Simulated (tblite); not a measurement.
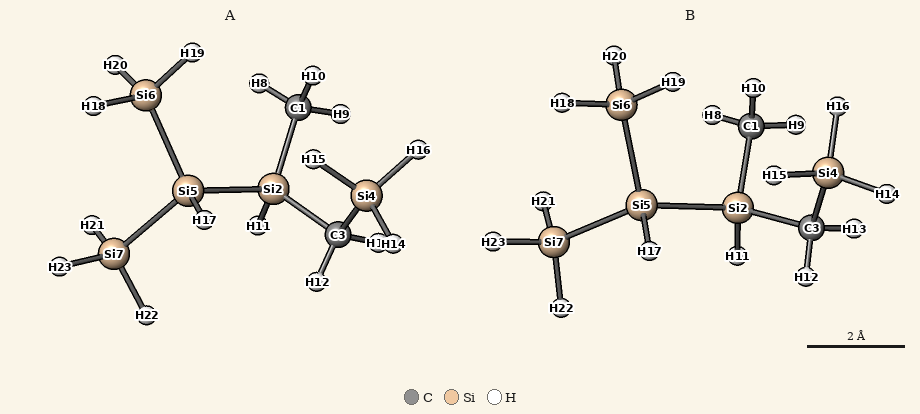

Two geometries of C₂H₁₆Si₅, drawn at one scale. One is the start of a relaxation, the other its converged end. Style: ball-and-stick. Shown face on.

These are results of GFN2-xTB geometry optimisation, gas phase (tblite), not measurements. 

Question: Which of the two is the end point?

Answer: Structure B is the relaxed one. After 238 geometry steps the energy has fallen by 0.669 eV. H14 moves most after the best rigid fit: 1.26 Å. Largest moves by element: H 1.26 Å, Si 0.59 Å, C 0.50 Å. Among the contacts that change: Si2–Si5 2.198 → 2.338 Å, Si5–Si6 2.211 → 2.329 Å, Si5–Si7 2.247 → 2.327 Å, Si2–C3 1.848 → 1.912 Å. Bond angles that change, for instance: Si5–Si7–H22 106.2° → 114.1°, Si5–Si6–H18 106.7° → 113.5°, H19–Si6–H20 112.6° → 106.2°. Groups turn about Si2–Si5 by about 35°, C3–Si4 by about 25°. The run took 5.3 s on 1 thread of Arm Neoverse N1, on a shared host.
